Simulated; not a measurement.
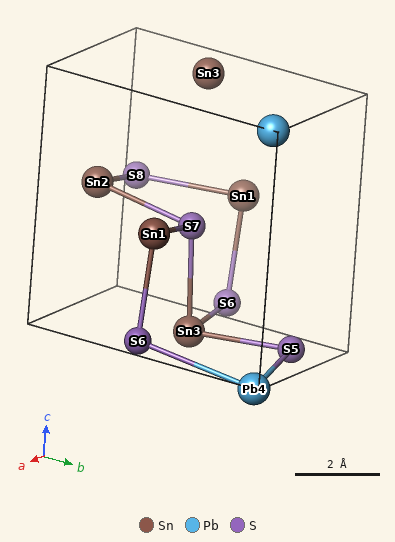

Fig. 1: The input geometry (ball-and-stick view of the cell of the calculation, seen slightly off an axis; atoms are numbered from 1 in the order of the input). An atom can appear more than once, as a periodic image.

# Run report: Sn$_{3}$PbS$_{4}$, band-structure calculation

- system: Sn$_{3}$PbS$_{4}$ (8 atoms in the cell)
- method: DFT PBE, scalar-relativistic, plane waves, PAW, no spin polarisation

The structure was made by a generator, so it may or may not be a known phase. Figures and captions count atoms from 1; the log counts them from 0 in places.

**Input**
```yaml
crystal:
  lattice:
    - [5.9537277337, -0.0003634771, -0.005527626]
    - [-0.080547089, 5.9993724336, 0.0002104548]
    - [-1.2898884565, -1.2780110423, 5.8985232486]
  atoms:
    - { symbol: Sn, position: [0.032083107, 0.5191590893, 0.4881218458] }
    - { symbol: Sn, position: [0.5209944588, 0.0754040609, 0.4992306851] }
    - { symbol: Sn, position: [0.4285470393, 0.4771474293, 0.0093252944] }
    - { symbol: Pb, position: [0.9383385035, 0.956851182, 0.9860115902] }
    - { symbol: S, position: [0.4643598589, 0.9284907974, 0.0614149118] }
    - { symbol: S, position: [0.9825708222, 0.4657251901, 0.0519204127] }
    - { symbol: S, position: [0.5685071599, 0.5063542186, 0.4467350633] }
    - { symbol: S, position: [0.0645990503, 0.0708680325, 0.4572401965] }
basis:
  ecutwfc: 420
kpoints:
  mp_grid: { grid: [6, 6, 6] }
  band_path:
    path:
      - [[0.0, 0.0, 0.0], [0.0, -0.5, 0.0]]
      - [[-0.5, 0.0, 0.0], [0.0, 0.0, 0.0], [0.0, 0.0, -0.5]]
      - [[0.5, 0.5, -0.5], [0.0, 0.0, 0.0], [0.5, 0.0, -0.5]]
      - [[0.0, 0.5, -0.5], [0.0, 0.0, 0.0], [0.5, -0.5, 0.0]]
    npoints: 14
hamiltonian:
  xc: pbe
scf:
  occupations: { method: gaussian, width: 0.02 }
  n_extra_bands: 20
output:
  forces: true
  stress: true
  eigenvalues: true
  populations: true
  dos: { projected: true, de: 0.02, nscf_kmesh: { grid: [9, 9, 9] } }
  bader: true
  write_density: true
  write_potential: true
  elf: true
  volumetric_format: npy
```

Machine: 4 threads of Arm Neoverse V1, 24 GiB of memory available, shared host.

Command:
```bash
dft run input.yaml --threads 4 --pin off --max-ram 8192MiB --backend cpu --events-out ev --progress --plain --runs-dir out
```

**The program's output**
```
scf.n_extra_bands = 20 over 40 filled bands (N_el = 80.0): the run solves 60 bands
Engine: dft, aarch64-unknown-linux-gnu
Pseudopotentials: kind: paw
Pseudopotential: Sn, paw, valence charge 14, recommended cutoff 420 eV (normal), Sn.paw
Pseudopotential: Pb, paw, valence charge 14, recommended cutoff 420 eV (normal), Pb.paw
Pseudopotential: S, paw, valence charge 6, recommended cutoff 420 eV (normal), S.paw
Functional definition: PBE
  parameter kappa = 0.804
  parameter beta = 0.06672455060314922
  exchange = pbe_x(kappa = kappa, mu = beta*pi^2/3)
  correlation = pbe_c(beta = beta)
Crystal: 8 atoms, lattice volume = 210.645 Å³
Basis set: ecut = 420 eV, 4103 PW (Γ), exchange–correlation on 80×90×90 points (8 copies of the dense FFT grid, shifted against one another)
Bands: 60, of which v1, the nominal top of the filled ones, is band 40 counted from 1 (39 counted from 0)
Symmetry: 1 space group operations
Space group: P1 (ITA 1), of the structure as read, at distance tolerance 6.0e-5 Å
k-points: 112 of 216 (time reversal used)
Non-local potential: Sn, projectors of the file, l = 0: 2, l = 1: 2, l = 2: 2, l = 3: 2
Non-local potential: Pb, projectors of the file, l = 0: 2, l = 1: 2, l = 2: 2, l = 3: 2
Non-local potential: S, projectors of the file, l = 0: 2, l = 1: 2, l = 2: 2
PAW form: soft (Blöchl's): semilocal exchange-correlation on the pseudo side does not see the compensation charge
PAW one-centre angular grid: Sn, 590 points (default); XC on 64 Gauss nodes
PAW one-centre angular grid: Pb, 590 points (default); XC on 64 Gauss nodes
PAW one-centre angular grid: S, 110 points (default); XC on 64 Gauss nodes
Initial density: superposition of atomic densities (neutral atoms: chi_scale 0, normalization atom), corrected by the library's trained network
Initial wavefunctions: pseudopotential atomic-orbital guess
Functional: x = pbe(κ = 0.804, μ = 0.2195149727645171), c = pbe(β = 0.06672455060314922)
SCF iter   1: F=—  HF=-33591.057806 eV  |F-HF|=—  |Δ(HF+E_count)|=         —  Δρ=1.28e-3  dr2=4.46e-3  ethr=1.77e-3  ⟨swp⟩=6.6  Hψ=30122  notcnv=0  defer=865
preconditioner: auto → Resta (q_TF=auto, 2.322 Å⁻¹)  ε∞=2.6  [insulator: Δε(μ)=0.988 eV  Ē_g=17.973 eV  σ=0.020 eV  W_gap=1.00  n_scr=42 (ndim 8)  ℏωp=22.9 eV  f_vac=0.000  D(μ)=0.00/eV (n_scr^D=0)  ε∞_Penn≈2.6]
SCF iter   2: F=—  HF=-33591.055590 eV  |F-HF|=—  |Δ(HF+E_count)|=   2.22e-3  Δρ=7.20e-4  dr2=9.90e-4  ethr=5.57e-6  ⟨swp⟩=2.0  Hψ=12829  notcnv=0  defer=1437
SCF iter   3: F=—  HF=-33591.055899 eV  |F-HF|=—  |Δ(HF+E_count)|=   3.09e-4  Δρ=3.18e-4  dr2=2.06e-4  ethr=1.24e-6  ⟨swp⟩=2.3  Hψ=9731  notcnv=0  defer=1437
SCF iter   4: F=—  HF=-33591.056046 eV  |F-HF|=—  |Δ(HF+E_count)|=   1.47e-4  Δρ=5.04e-5  dr2=7.01e-6  ethr=2.58e-7  ⟨swp⟩=2.0  Hψ=7337  notcnv=0  defer=1437
SCF iter   5: F=—  HF=-33591.055920 eV  |F-HF|=—  |Δ(HF+E_count)|=   1.26e-4  Δρ=1.93e-5  dr2=7.43e-7  ethr=8.76e-9  ⟨swp⟩=3.0  Hψ=9698  notcnv=0  defer=1437
SCF iter   6: F=-33591.055920 eV  HF=-33591.055920 eV  |F-HF|=2.38e-8  |Δ(HF+E_count)|=   1.38e-7  Δρ=4.10e-6  dr2=5.98e-8  ethr=1.25e-10  ⟨swp⟩=20.2  Hψ=61436  notcnv=0
SCF 1 converged in 6 iterations: F = -33591.055920 eV  dr2 = 5.98e-8
  greatest PAW one-centre occupation: 0.992 electrons in one spin orbital (limit 2), on the Sn atom at site 0 (counted from 0), in its partial waves of l = 2
```

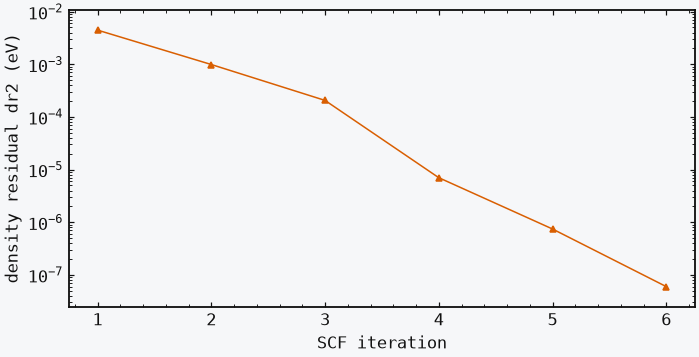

Fig. 2: Convergence of the self-consistent field: density residual dr2 against the SCF iteration. The residual falls at every step.

```
NSCF: frozen V_eff on 102 k-points
NSCF: frozen V_eff on 365 k-points
SCF converged after 6 iterations
Free energy (F): -33591.055920 eV
Harris-Foulkes:  -33591.055920 eV  (|F-HF|=2.38e-8)
Internal energy: -33591.055920 eV  (E = F + TS)
E sigma→0 (E₀):  -33591.055920 eV
Fermi energy:    7.643811 eV
--- Per-component energies (eV) ---
  E_band       = -423.288581
  E_kinetic    = 1266.605536
  E_local      = -4757.000196  (includes V_loc(G=0)·N_el)
  E_nonlocal   = 366.264362
  E_hartree    = 2437.587230
  E_xc         = -1757.211339
  E_vxc        = -769.430057  (∫ρ·V_xc dr)
  E_paw        = -25206.451347  (= ΣΔE_a)
  E_vpaw       = -1404.897681  (= ΣTr[D̂ρ^β])
  E_aug_tail   = 0.000053  (compensation charges beyond the density's cutoff)
  E_ewald      = -5940.850219
  E_smearing   = -0.000000  (= −TS)
  E_closure    = -0.000000  (closes the sum)
  Σ components = -33591.055920   (vs F -33591.055920, Δ=0.00e0)
--- Forces (eV/Å), atoms counted from 1 ---
  atom   1  Sn    -0.00249779     0.00049107     0.00253473
  atom   2  Sn    -0.00392171     0.00350615     0.00167220
  atom   3  Sn    -0.00311629     0.00224241    -0.00180481
  atom   4  Pb    -0.00111105    -0.00099692    -0.00042415
  atom   5  S      0.00131106    -0.00337079     0.00021937
  atom   6  S      0.00187709     0.00058692    -0.00023583
  atom   7  S      0.00340018    -0.00324891    -0.00077601
  atom   8  S      0.00413337     0.00079590    -0.00112728
  max |Σ_I F_I| component: 7.49e-5 eV/Å
--- Stress (GPa, compression-positive) ---
       -0.004313      -0.005677      -0.011373
       -0.005677      -0.001189      -0.001700
       -0.011375      -0.001701       0.005918
  P = ⅓ Tr σ = 0.0001 GPa (0.001 kbar)
--- Band table (eV; the first three rows and the last of 112) ---
  k-point 0: bands = ["-13.8334", "-13.8223", "-13.8164", "-13.8065", "-13.7902", "-13.7892", "-13.7756", "-13.7747", "-13.7646", "-13.7495", "-13.7460", "-13.7440", "-13.7304", "-13.7258", "-13.7083", "-9.4811", "-9.4695", "-9.4459", "-9.4300", "-9.4228", "-6.0843", "-4.6800", "-4.6164", "-4.5128", "-0.0050", "1.0632", "1.1663", "2.0872", "2.6752", "2.7353", "2.9373", "3.7576", "3.9697", "4.2059", "4.4428", "5.0365", "5.2919", "5.5763", "5.9212", "6.7331", "10.0368", "10.3511", "10.7915", "11.3039", "11.6033", "11.9028", "12.0081", "12.1359", "12.4531", "12.7457", "13.1470", "13.4883", "13.6257", "13.6793", "14.1551", "14.5348", "15.0221", "15.9883", "16.2893", "16.3663"]
  k-point 1: bands = ["-13.8336", "-13.8215", "-13.8151", "-13.8073", "-13.7893", "-13.7888", "-13.7759", "-13.7740", "-13.7647", "-13.7502", "-13.7458", "-13.7437", "-13.7312", "-13.7260", "-13.7090", "-9.4811", "-9.4688", "-9.4459", "-9.4301", "-9.4227", "-6.0407", "-4.6882", "-4.6169", "-4.5690", "-0.0756", "0.8958", "1.0253", "2.2979", "2.6341", "2.8597", "3.1335", "3.8483", "4.0981", "4.2820", "4.4280", "5.0310", "5.3117", "5.5193", "5.8817", "6.7666", "10.1323", "10.2935", "10.5379", "10.9804", "11.3354", "11.7547", "12.0649", "12.1651", "12.7579", "12.8431", "13.0618", "13.4095", "13.5908", "13.6570", "13.7758", "14.2887", "14.9972", "15.5767", "16.1763", "16.4410"]
  k-point 2: bands = ["-13.8337", "-13.8194", "-13.8136", "-13.8088", "-13.7892", "-13.7864", "-13.7759", "-13.7737", "-13.7630", "-13.7530", "-13.7460", "-13.7423", "-13.7334", "-13.7263", "-13.7104", "-9.4811", "-9.4676", "-9.4458", "-9.4303", "-9.4225", "-5.9391", "-4.7716", "-4.6425", "-4.6046", "-0.2195", "0.6712", "0.8896", "2.4420", "2.7099", "2.8588", "3.7125", "3.8386", "4.1146", "4.3124", "4.6894", "5.0580", "5.4709", "5.6525", "5.9512", "6.8227", "9.0643", "10.1194", "10.2262", "10.7316", "11.0796", "11.7267", "11.9420", "12.1191", "12.3974", "12.9565", "13.4634", "13.5952", "13.6439", "13.8149", "13.9169", "14.2686", "15.0228", "15.6373", "16.0170", "16.3850"]
  k-point 111: bands = ["-13.8238", "-13.8169", "-13.8113", "-13.8099", "-13.7921", "-13.7878", "-13.7787", "-13.7751", "-13.7580", "-13.7529", "-13.7486", "-13.7428", "-13.7286", "-13.7282", "-13.7099", "-9.4609", "-9.4584", "-9.4478", "-9.4318", "-9.4238", "-5.1061", "-5.0192", "-5.0084", "-4.8403", "-1.0711", "-0.1174", "0.0464", "0.4698", "4.7177", "4.7254", "5.1177", "5.1992", "5.2696", "5.3814", "5.5632", "5.6791", "5.9484", "6.5775", "6.7160", "7.0585", "8.8745", "8.9540", "9.0575", "9.3189", "9.5614", "10.1458", "10.2498", "10.3095", "10.3597", "10.6273", "10.7411", "11.9802", "14.7078", "15.2807", "15.4582", "15.6691", "15.7827", "15.9313", "16.1517", "16.5105"]
--- Löwdin populations: 8 sites ---
  site symbol       q [e]
     0     Sn     13.5511
     1     Sn     13.5488
     2     Sn     13.5532
     3     Pb     13.4498
     4      S      6.4077
     5      S      6.4162
     6      S      6.3880
     7      S      6.4103
  spilling = 0.003436 (of n_electrons = 80.000000)
--- Bader charges: 8 sites ---
  site symbol  charge [e]  shift [e]
     0     Sn      0.9563     0.0009
     1     Sn      0.9581     0.0009
     2     Sn      0.9595     0.0009
     3     Pb      1.0062     0.0000
     4      S     -0.9665     0.0007
     5      S     -0.9778     0.0005
     6      S     -0.9729     0.0008
     7      S     -0.9631     0.0006
  estimated error of the sums over rays = 3.0e-4 e
```

**File bader_charges.tsv**
```
# site	symbol	x_ang	y_ang	z_ang	partial_charge_e	electrons	volume_ang3	relative_density_drop	shared_charge_e	partial_wave_shift_e
# quadrature_error_electrons = 3.0e-4
0	Sn	-0.4804	2.4908	2.8791	0.95635	49.04365	24.50	-	0.95635	0.00086
1	Sn	2.4518	-0.1858	2.9419	0.95812	49.04188	24.83	-	0.95812	0.00090
2	Sn	2.5010	2.8505	0.0527	0.95951	49.04049	24.38	-	0.95951	0.00086
3	Pb	4.2377	4.4800	5.8110	1.00621	80.99379	25.80	-	1.00621	0.00000
4	S	2.6107	5.4917	0.3599	-0.96647	16.96647	28.01	-	-0.96647	0.00066
5	S	5.7455	2.7273	0.3009	-0.97777	16.97777	27.58	-	-0.97777	0.00054
6	S	2.7677	2.4667	2.6320	-0.97286	16.97286	27.75	-	-0.97286	0.00083
7	S	-0.2109	-0.1592	2.6967	-0.96309	16.96309	27.80	-	-0.96309	0.00060
```

**File populations.tsv**
```
# site	symbol	l	j	q
# orbitals = lowdin
# n_electrons = 80.000000
# spilling = 0.003436
0	Sn	0_5S	-	1.787305
0	Sn	1_5P	-	1.766881
0	Sn	2_4D	-	9.996962
1	Sn	0_5S	-	1.791082
1	Sn	1_5P	-	1.760739
1	Sn	2_4D	-	9.996986
2	Sn	0_5S	-	1.799154
2	Sn	1_5P	-	1.756943
2	Sn	2_4D	-	9.997069
3	Pb	0_6S	-	1.924916
3	Pb	1_6P	-	1.528648
3	Pb	2_5D	-	9.996191
4	S	0_3S	-	1.776847
4	S	1_3P	-	4.630869
5	S	0_3S	-	1.781091
5	S	1_3P	-	4.635120
6	S	0_3S	-	1.774904
6	S	1_3P	-	4.613091
7	S	0_3S	-	1.783922
7	S	1_3P	-	4.626427
```

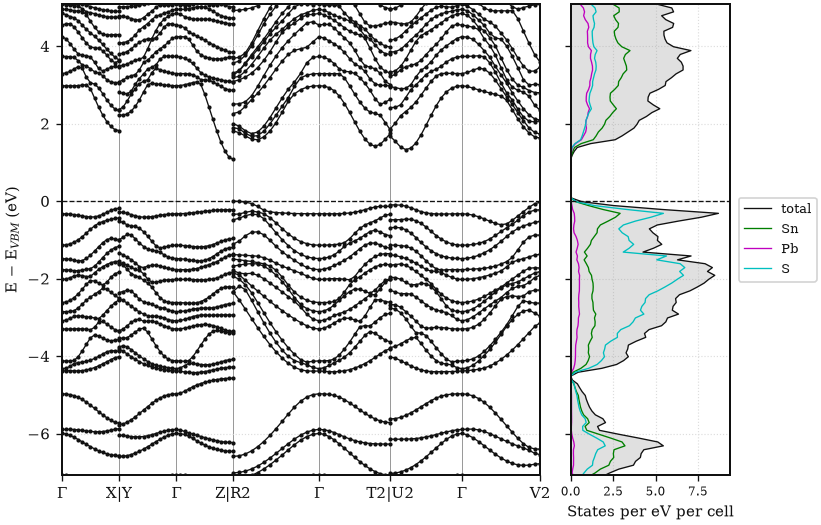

Fig. 3: Band structure along Γ–X|Y–Γ–Z|R2–Γ–T2|U2–Γ–V2 and density of states (projected on Löwdin-orthogonalised atomic shells), with energies from the valence-band top. There is a gap of 1.08 eV on this path, indirect, from R2 to Z.

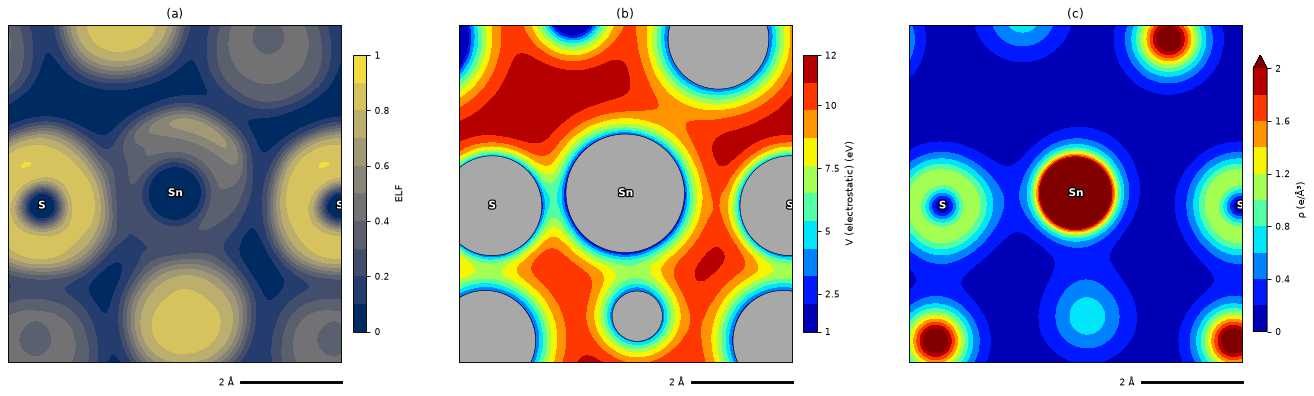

Fig. 4: (a) ELF; (b) electrostatic potential energy of an electron; (c) valence pseudo-density on the (010) plane of the conventional cell. Grey discs, where drawn, cover atomic cores. Sn–S (2.67 Å): ρ at the midpoint is about 0.36 e/Å³; the ELF is about 0.50 at the midpoint. Away from the nuclei the density in this plane falls to 0.02 e/Å³ at its lowest. Outside the cores the potential energy rises away from the atoms and is highest about 2.1 Å from the nearest atoms; outside the discs it spans about 10 eV, and its zero is arbitrary. The fields are those of the smooth PAW valence density.

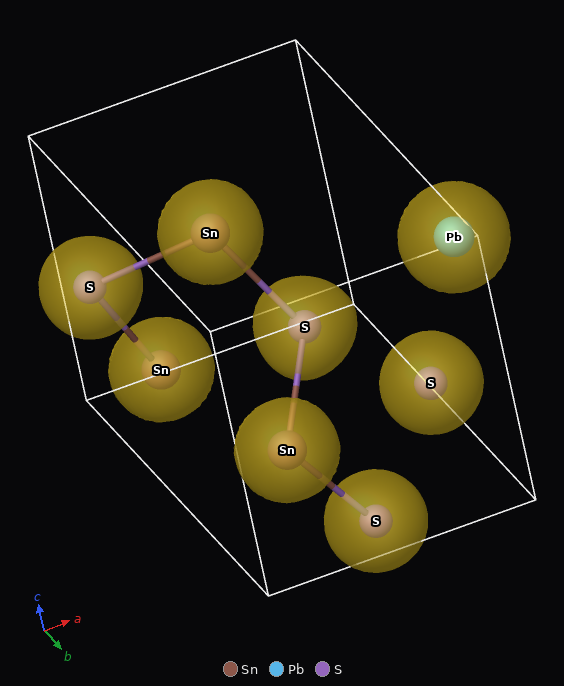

Fig. 5: Isosurface of the valence charge density (pseudo) at 0.6 e/Å³ (yellow), seen at an oblique angle. Sticks mark near contacts. The outline is the cell set on symmetry axes. At this value the density breaks into separate islands; it holds about 65 % of the electrons treated as valence (semicore included). It is pinched off along the Sn–S (2.60 Å), Pb–S (2.78 Å), Sn–S (2.66 Å) and Sn–S (2.72 Å) contacts. On the grid the lowest density along these lines, outside the cores, is 0.41 e/Å³ (Sn–S, 2.60 Å), 0.32 e/Å³ (Pb–S, 2.78 Å), 0.36 e/Å³ (Sn–S, 2.66 Å) and 0.33 e/Å³ (Sn–S, 2.72 Å).

**Key numbers**

```json
{"quantity": "outcome", "value": "converged"}
{"quantity": "space group (tolerance 0.01 Å)", "value": "P1 (1)"}
{"quantity": "electrons treated", "value": "80"}
{"quantity": "free energy", "value": "−33591.0559 eV"}
{"quantity": "Fermi energy", "value": "7.644 eV"}
{"quantity": "gap on the k-point mesh", "value": "0.99 eV"}
{"quantity": "gap on the band path", "value": "1.08 eV"}
{"quantity": "pressure", "value": "0.00 GPa"}
{"quantity": "largest force (length of the vector)", "value": "0.006 eV/Å"}
{"quantity": "wall time", "value": "3.7 min (CPU time 15 min)"}
{"quantity": "peak memory", "value": "2.6 GiB"}
```

Spin–orbit coupling is left out, which matters for Pb.
